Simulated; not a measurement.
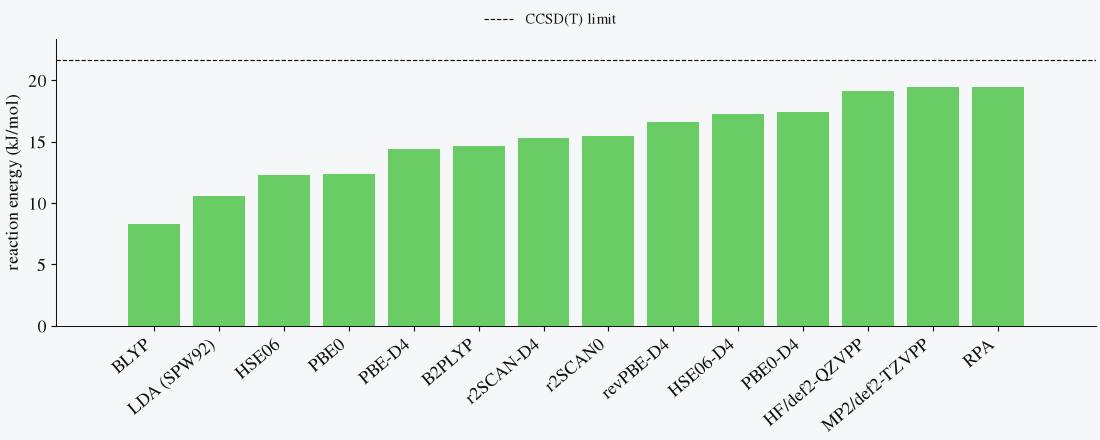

Electronic reaction energy of Si₂H₆SO ([SiH3]O[SiH2]S) + H₂O (O) → SiH₄SO (O[SiH2]S) + SiH₄O (O[SiH3]) (SMILES in brackets) at several levels (functionals in def2-TZVPP unless a basis is named), isolated molecules at PBE0-D4 triple-zeta geometries, minima by their frequencies, no zero-point or thermal terms. The line is frozen-core CCSD(T) at the basis limit (MP2 extrapolated from triple and quadruple zeta, plus CCSD(T) less MP2 in a smaller set). B2PLYP and RPA hold a correlation term that converges slowly with the basis, so part of the distance to the limit is basis error. No dispersion term is added to BLYP, HSE06, PBE0, B2PLYP and r2SCAN0. The distance of MP2/def2-TZVPP to the limit includes basis error.

Q: Which level comes closest to the line (CCSD(T) limit), and which misses most?

A: Closest RPA (19.5 kJ/mol) and MP2/def2-TZVPP (19.4 kJ/mol), against 21.6 kJ/mol; farthest BLYP (8.3 kJ/mol).

Q: What do zero-point energy and temperature add?

A: Zero-point change 2.3 kJ/mol; at 298.15 K and 1 bar the CCSD(T) limit plus thermal terms gives an enthalpy of reaction of 20.5 and a free energy of 20.3 kJ/mol (harmonic PBE0-D4 modes, ideal gas).

Caveats: one conformer of each flexible molecule.
